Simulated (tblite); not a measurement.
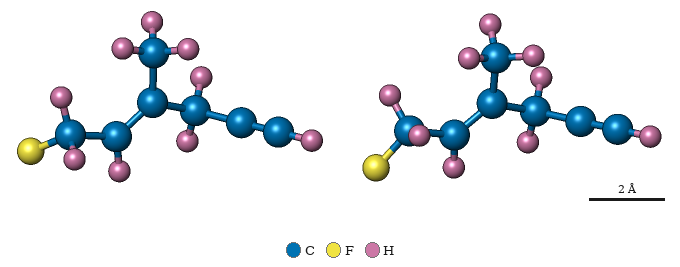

Two geometries of C7H9F, drawn at one scale. One is the start of a relaxation, the other its converged end. Style: ball-and-stick. Shown at a tilt.

Method: GFN2-xTB geometry optimisation, gas phase (tblite). 

Which one is relaxed?

The right one is the relaxed one. After 86 geometry steps the energy has fallen by 0.086 eV. The largest move after the best rigid fit is that of an H atom, 0.66 Å. By element the largest moves are H 0.66 Å, F 0.58 Å, C 0.18 Å. Among the contacts that change: C–C 1.525 → 1.498 Å, C–C 1.476 → 1.451 Å, C–H 1.068 → 1.049 Å, C–C 1.341 → 1.326 Å. Bond angles that change, for instance: C–C–C 129.1° → 125.5°, H–C–H 105.8° → 108.5°, C–C–H 118.5° → 120.7°. Groups turn about C–C by about 40°.

The GFN2-xTB geometry optimisation behind this (17 atoms in its input) took 0.78 s of wall time on one thread of Arm Neoverse N1, with a peak memory of 0.18 GiB. The host was shared with other jobs.
